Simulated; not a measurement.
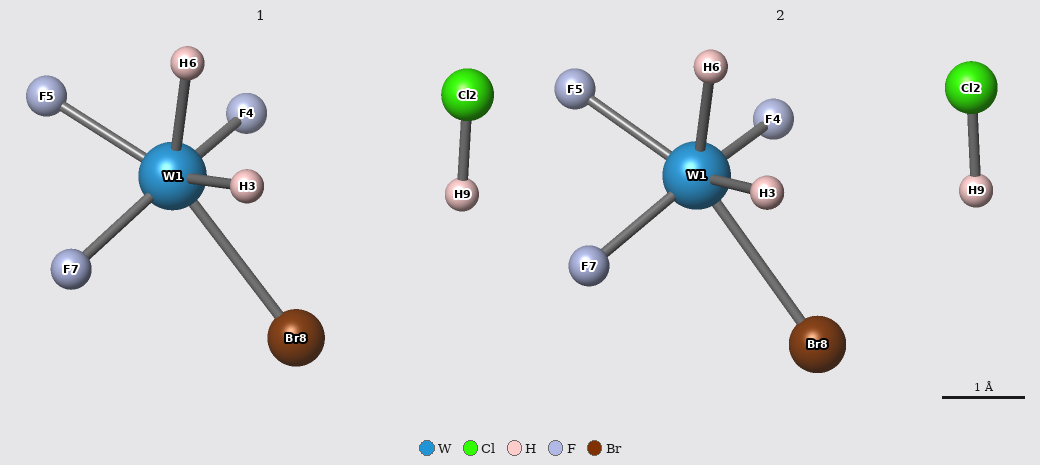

Two geometries of WH$_{3}$BrClF$_{3}$, drawn at one scale. One is the start of a relaxation, the other its converged end. The picture is a ball-and-stick view, seen face on.

The calculation used RKS B3LYP-D4/def2-SVP. Set-up: no spin polarisation; force threshold 0.03 eV/Å; at most 50 steps.

> Which one is relaxed?

Structure 1 is the relaxed one. The run was meant to prepare an end point of a later path (reaction) calculation, from a guessed geometry; whether the relaxed structure still is that end point isn't judged here. The energy falls by 0.044 eV in 6 accepted moves (7 points after the start). The largest force component goes from 0.79 to 0.029 eV/Å. The line search rejected the trial step at point 2 of the run, counted from 0. The largest move after the best rigid fit is that of Cl2, 0.23 Å. By element the largest moves are Cl 0.23 Å, F 0.14 Å, H 0.12 Å, Br 0.11 Å, W 0.05 Å. Some distances before and after: W1–Cl2 3.592 → 3.823 Å, W1–Br8 2.559 → 2.514 Å, Cl2–H9 1.336 → 1.296 Å, W1–F7 1.838 → 1.846 Å. Among the angles between lasting bonds that change: F4–W1–H6 96.4° → 91.6°, F4–W1–F7 149.6° → 154.1°, H3–W1–F4 116.1° → 113.7°. Cost: 32 s on 4 threads of Arm Neoverse V1, on a shared host, peak memory 0.42 GiB.

Limits of the set-up: the start holds two separate molecules, 2.8 Å apart at their closest, whose relative position is a soft coordinate.
